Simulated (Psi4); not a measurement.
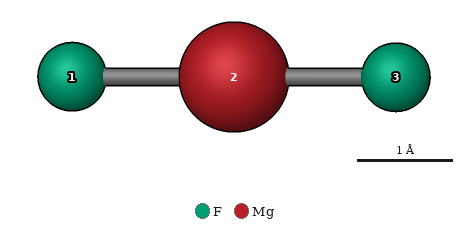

Fig. 1: The starting structure (ball-and-stick view, seen at a tilt; atoms are numbered from 1 in the order of the input). Sticks mark near contacts. Bond lengths as drawn: F–Mg 1.75 Å.

Molecular dynamics of MgF$_{2}$ (part 1 of 2)

System: MgF$_{2}$, SMILES [F][Mg][F].
Method: TPSS/STO-3G, RKS, dispersion D4 (Psi4 1.11).

The geometry comes from this level: PBE0-D4/def2-TZVP.

## The input (run_ase.py)
```python
import numpy as np
from ase.calculators.psi4 import Psi4
from ase.io import read
from ase import units
from ase.md.velocitydistribution import MaxwellBoltzmannDistribution, Stationary
from ase.md.verlet import VelocityVerlet

atoms = read('f2mg.xyz')
calc = Psi4(atoms=atoms, method='tpss-d4', basis='STO-3G', memory='1600MB', num_threads=1, charge=0, multiplicity=1, label='psi4-calc')
atoms.calc = calc

MaxwellBoltzmannDistribution(atoms, temperature_K=600.0, rng=np.random.default_rng(176))
Stationary(atoms)
dyn = VelocityVerlet(atoms, 0.5 * units.fs)
def show():
    ep, ek = atoms.get_potential_energy(), atoms.get_kinetic_energy()
    print(f'step {dyn.nsteps:3d}  Epot {ep:14.6f}  Ekin {ek:9.6f}  Etot {ep + ek:14.6f} eV  T {atoms.get_temperature():7.1f} K')
dyn.attach(show)
dyn.run(40)
```

## File f2mg.xyz
```
3
F2Mg
F     -1.414800     0.734800    -0.700800
Mg    -0.003600    -0.021600    -0.004400
F      1.407500    -0.778000     0.691900
```

Command:
```bash
python run_ase.py
```

## Output
```
gradient() will perform analytic gradient computation.

   => Loading Basis Set <=

    Name: STO-3G
    Role: ORBITAL
    Keyword: BASIS

   => TPSS-D4(BJ,EEQ)ATM: Empirical Dispersion <=

        a1 =       0.428223
        a2 =       4.542571
       alp =      16.000000
        s6 =       1.000000
        s8 =       1.765964
        s9 =       1.000000
        ga =       3.000000
        gc =       2.000000
        wf =       6.000000

         ---------------------------------------------------------
                                   SCF
                              RKS Reference
                        1 Threads,   1525 MiB Core
         ---------------------------------------------------------

  ==> Geometry <==

    Molecular point group: c1
    Full point group: C1

    Geometry (in Angstrom), charge = 0, multiplicity = 1:

       Center              X                  Y                   Z               Mass
    ------------   -----------------  -----------------  -----------------  -----------------
         F           -1.341318340927     0.778156357669    -0.530333179270    18.998403162730
         MG           0.074370544057     0.007998563186    -0.184300567633    23.985041697000
         F            1.247427260452    -0.788254357479     0.763008355262    18.998403162730

  Running in c1 symmetry.

  Rotational constants: A =     10.97955  B =      0.16387  C =      0.16146 [cm^-1]
  Rotational constants: A = 329158.53737  B =   4912.80976  C =   4840.56262 [MHz]
  Nuclear repulsion =   81.214909614114418

  Charge       = 0
  Multiplicity = 1
  Electrons    = 30
  Nalpha       = 15
  Nbeta        = 15

  ==> Algorithm <==

  SCF Algorithm Type is DF.
  DIIS enabled.
  MOM disabled.
  Fractional occupation disabled.
  Guess Type is SAD.
  Energy threshold   = 1.00e-08
  Density threshold  = 1.00e-08
  Integral threshold = 1.00e-12

  ==> Primary Basis <==

  Basis Set: STO-3G
    Blend: STO-3G
    Number of shells: 11
    Number of basis functions: 19
    Number of Cartesian functions: 19
    Spherical Harmonics?: true
    Max angular momentum: 1

  ==> DFT Potential <==

   => LibXC <=

    Version 7.1.2

   => Composite Functional: TPSS-D4BJEEQATM <=

    TPSS Meta-GGA XC Functional

    Deriv               =              1
    GGA                 =           TRUE
    Meta                =           TRUE

    Exchange Hybrid     =          FALSE
    MP2 Hybrid          =          FALSE

   => Exchange Functionals <=

    1.0000   XC_MGGA_X_TPSS

   => Correlation Functionals <=

    1.0000   XC_MGGA_C_TPSS

   => LibXC Density Thresholds  <==

    XC_MGGA_C_TPSS:  1.00E-15
    XC_MGGA_X_TPSS:  1.00E-15

   => Molecular Quadrature <=

    Radial Scheme          =       TREUTLER
    Pruning Scheme         =           NONE
    Nuclear Scheme         =       TREUTLER

    Blocking Scheme        =         OCTREE
    BS radius alpha        =              1
    Pruning alpha          =              1
    Radial Points          =             75
    Spherical Points       =            302
    Total Points           =          62425
    Total Blocks           =            538
    Max Points             =            256
    Max Functions          =             18
    Weights Tolerance      =       1.00E-15

   => Loading Basis Set <=

    Name: (STO-3G AUX)
    Role: JKFIT
    Keyword: DF_BASIS_SCF

  ==> Integral Setup <==

  DFHelper Memory: AOs need 0.001 GiB; user supplied 1.045 GiB.
  SCF_SUBTYPE=INCORE selected. In-core MEM_DF algorithm will be used.
  Using in-core AOs.

  ==> MemDFJK: Density-Fitted J/K Matrices <==

    J tasked:                   Yes
    K tasked:                    No
    wK tasked:                   No
    Memory [MiB]:              1069
    Algorithm:                 Core
    Schwarz Cutoff:           1E-12
    Mask sparsity (%):       1.6620
    Fitting Condition:        1E-10

   => Auxiliary Basis Set <=

  Basis Set: (STO-3G AUX)
    Blend: DEF2-UNIVERSAL-JKFIT
    Number of shells: 84
    Number of basis functions: 266
    Number of Cartesian functions: 323
    Spherical Harmonics?: true
    Max angular momentum: 4

  Cached 100.0% of DFT collocation blocks in 0.073 [GiB].

  Minimum eigenvalue in the overlap matrix is 3.5767714007E-01.
  Reciprocal condition number of the overlap matrix is 2.0893759431E-01.
    Using symmetric orthogonalization.

  ==> Pre-Iterations <==

  SCF Guess: Superposition of Atomic Densities via on-the-fly atomic UHF (no occupation information).

   -------------------------
    Irrep   Nso     Nmo
   -------------------------
     A         19      19
   -------------------------
    Total      19      19
   -------------------------

  ==> Iterations <==

                           Total Energy        Delta E     RMS |[F,P]|

   @DF-RKS iter SAD:  -393.37908975479280   -3.93379e+02   0.00000e+00
   @DF-RKS iter   1:  -394.30517277555793   -9.26083e-01   1.76340e-02 DIIS/ADIIS
   @DF-RKS iter   2:  -393.76501527208876    5.40158e-01   5.39088e-02 DIIS/ADIIS
   @DF-RKS iter   3:  -394.40244027881113   -6.37425e-01   8.06854e-03 DIIS/ADIIS
   @DF-RKS iter   4:  -394.41730128086760   -1.48610e-02   2.25409e-03 DIIS/ADIIS
   @DF-RKS iter   5:  -394.41885171352794   -1.55043e-03   5.87085e-04 DIIS/ADIIS
   @DF-RKS iter   6:  -394.41895806440658   -1.06351e-04   4.40652e-05 DIIS
   @DF-RKS iter   7:  -394.41895856795998   -5.03553e-07   7.10881e-06 DIIS
   @DF-RKS iter   8:  -394.41895858244357   -1.44836e-08   2.03214e-07 DIIS
   @DF-RKS iter   9:  -394.41895858245567   -1.21076e-11   1.09948e-08 DIIS
   @DF-RKS iter  10:  -394.41895858245545    2.27374e-13   1.00252e-10 DIIS
  Energy and wave function converged.

  ==> Post-Iterations <==

   Electrons on quadrature grid:
      Ntotal   =   29.9999339903 ; deviation = -6.601e-05

    Orbital Energies [Eh]
    ---------------------

    Doubly Occupied:

       1A    -45.937464     2A    -23.880933     3A    -23.868358
       4A     -2.800828     5A     -1.506912     6A     -1.506816
       7A     -1.502418     8A     -0.825670     9A     -0.810120
      10A     -0.106837    11A     -0.065704    12A     -0.038092
      13A     -0.037355    14A     -0.008660    15A     -0.008617

    Virtual:

      16A      0.210145    17A      0.350004    18A      0.384265
      19A      0.712613

    Final Occupation by Irrep:
              A
    DOCC [    15 ]
    NA   [    15 ]
    NB   [    15 ]

  @DF-RKS Final Energy:  -394.41895858245545

   => Energetics <=

    Nuclear Repulsion Energy =             81.2149096141144184
    One-Electron Energy =                -719.5200416027993242
    Two-Electron Energy =                 281.8159197287508277
    DFT Exchange-Correlation Energy =     -37.9284406066860100
    Empirical Dispersion Energy =          -0.0013057158353396
    VV10 Nonlocal Energy =                  0.0000000000000000
    Total Energy =                       -394.4189585824554456

Computation Completed

Properties will be evaluated at   0.000000,   0.000000,   0.000000 [a0]

Properties computed using the SCF density matrix

 Multipole Moments:

 ------------------------------------------------------------------------------------
     Multipole            Electronic (a.u.)      Nuclear  (a.u.)        Total (a.u.)
 ------------------------------------------------------------------------------------

 L = 1.  Multiply by 2.5417464519 to convert [e a0] to [Debye]
 Dipole X            :          0.0952463            0.0896237            0.1848700
 Dipole Y            :          0.0165950            0.0096390            0.0262340
 Dipole Z            :         -0.2625721           -0.2220999           -0.4846720
 Magnitude           :                                                    0.5193959

 ------------------------------------------------------------------------------------

	total time  =          2 seconds =       0.03 minutes

         ------------------------------------------------------------
                                   SCF GRAD
         ------------------------------------------------------------

  ==> Geometry <==

    Molecular point group: c1
    Full point group: C1

    Geometry (in Angstrom), charge = 0, multiplicity = 1:

       Center              X                  Y                   Z               Mass
    ------------   -----------------  -----------------  -----------------  -----------------
         F           -1.341318340927     0.778156357669    -0.530333179270    18.998403162730
         MG           0.074370544057     0.007998563186    -0.184300567633    23.985041697000
         F            1.247427260452    -0.788254357479     0.763008355262    18.998403162730

  Nuclear repulsion =   81.214909614114418

  ==> Basis Set <==

  Basis Set: STO-3G
    Blend: STO-3G
    Number of shells: 11
    Number of basis functions: 19
    Number of Cartesian functions: 19
    Spherical Harmonics?: true
    Max angular momentum: 1

  ==> DFJKGrad: Density-Fitted SCF Gradients <==

    Gradient:                    1
    J tasked:                  Yes
    K tasked:                   No
    wK tasked:                  No
    Integrals threads:           1
    Memory [MiB]:             1144
    Schwarz Cutoff:          1E-12
    Fitting Condition:       1E-10

   => Auxiliary Basis Set <=

  Basis Set: (STO-3G AUX)
    Blend: DEF2-UNIVERSAL-JKFIT
    Number of shells: 84
    Number of basis functions: 266
    Number of Cartesian functions: 323
    Spherical Harmonics?: true
    Max angular momentum: 4

  ==> DFT Potential <==

   => LibXC <=

    Version 7.1.2

   => Composite Functional: TPSS-D4BJEEQATM <=

    TPSS Meta-GGA XC Functional

    Deriv               =              1
    GGA                 =           TRUE
    Meta                =           TRUE

    Exchange Hybrid     =          FALSE
    MP2 Hybrid          =          FALSE

   => Exchange Functionals <=

    1.0000   XC_MGGA_X_TPSS

   => Correlation Functionals <=

    1.0000   XC_MGGA_C_TPSS

   => LibXC Density Thresholds  <==

    XC_MGGA_C_TPSS:  1.00E-15
    XC_MGGA_X_TPSS:  1.00E-15

   => Molecular Quadrature <=

    Radial Scheme          =       TREUTLER
    Pruning Scheme         =           NONE
    Nuclear Scheme         =       TREUTLER

    Blocking Scheme        =         OCTREE
    BS radius alpha        =              1
    Pruning alpha          =              1
    Radial Points          =             75
    Spherical Points       =            302
    Total Points           =          62425
    Total Blocks           =            538
    Max Points             =            256
    Max Functions          =             18
    Weights Tolerance      =       1.00E-15

  -Total Gradient:
     Atom            X                  Y                   Z
    ------   -----------------  -----------------  -----------------
       1        0.027763883980    -0.016154934252     0.011177545790
       2       -0.028841881348     0.018274222200    -0.017845999314
       3        0.000863191903    -0.001959495145     0.006436545073

	total time  =          0 seconds =       0.00 minutes
```

## Standard output
```
step   0  Epot  -10732.727281  Ekin  0.321029  Etot  -10732.406252 eV  T   827.9 K
step   1  Epot  -10732.727767  Ekin  0.321525  Etot  -10732.406242 eV  T   829.1 K
step   2  Epot  -10732.727724  Ekin  0.321498  Etot  -10732.406226 eV  T   829.1 K
step   3  Epot  -10732.727175  Ekin  0.320967  Etot  -10732.406207 eV  T   827.7 K
step   4  Epot  -10732.726158  Ekin  0.319971  Etot  -10732.406187 eV  T   825.1 K
step   5  Epot  -10732.724733  Ekin  0.318567  Etot  -10732.406167 eV  T   821.5 K
step   6  Epot  -10732.722976  Ekin  0.316828  Etot  -10732.406148 eV  T   817.0 K
step   7  Epot  -10732.720978  Ekin  0.314844  Etot  -10732.406133 eV  T   811.9 K
step   8  Epot  -10732.718840  Ekin  0.312717  Etot  -10732.406122 eV  T   806.4 K
step   9  Epot  -10732.716674  Ekin  0.310558  Etot  -10732.406116 eV  T   800.9 K
step  10  Epot  -10732.714598  Ekin  0.308484  Etot  -10732.406114 eV  T   795.5 K
step  11  Epot  -10732.712730  Ekin  0.306614  Etot  -10732.406116 eV  T   790.7 K
step  12  Epot  -10732.711186  Ekin  0.305066  Etot  -10732.406120 eV  T   786.7 K
step  13  Epot  -10732.710075  Ekin  0.303950  Etot  -10732.406125 eV  T   783.8 K
step  14  Epot  -10732.709493  Ekin  0.303363  Etot  -10732.406130 eV  T   782.3 K
step  15  Epot  -10732.709522  Ekin  0.303389  Etot  -10732.406133 eV  T   782.4 K
step  16  Epot  -10732.710219  Ekin  0.304087  Etot  -10732.406132 eV  T   784.2 K
step  17  Epot  -10732.711619  Ekin  0.305493  Etot  -10732.406126 eV  T   787.8 K
step  18  Epot  -10732.713727  Ekin  0.307613  Etot  -10732.406114 eV  T   793.3 K
step  19  Epot  -10732.716516  Ekin  0.310421  Etot  -10732.406095 eV  T   800.5 K
step  20  Epot  -10732.719926  Ekin  0.313858  Etot  -10732.406068 eV  T   809.4 K
step  21  Epot  -10732.723863  Ekin  0.317829  Etot  -10732.406034 eV  T   819.6 K
step  22  Epot  -10732.728200  Ekin  0.322208  Etot  -10732.405992 eV  T   830.9 K
```

Timing: the Psi4 run behind this (3 atoms in its input) took 75 s (wall time) on one thread of Intel Xeon 6975P-C (Granite Rapids). The host was shared, so the time is rough.
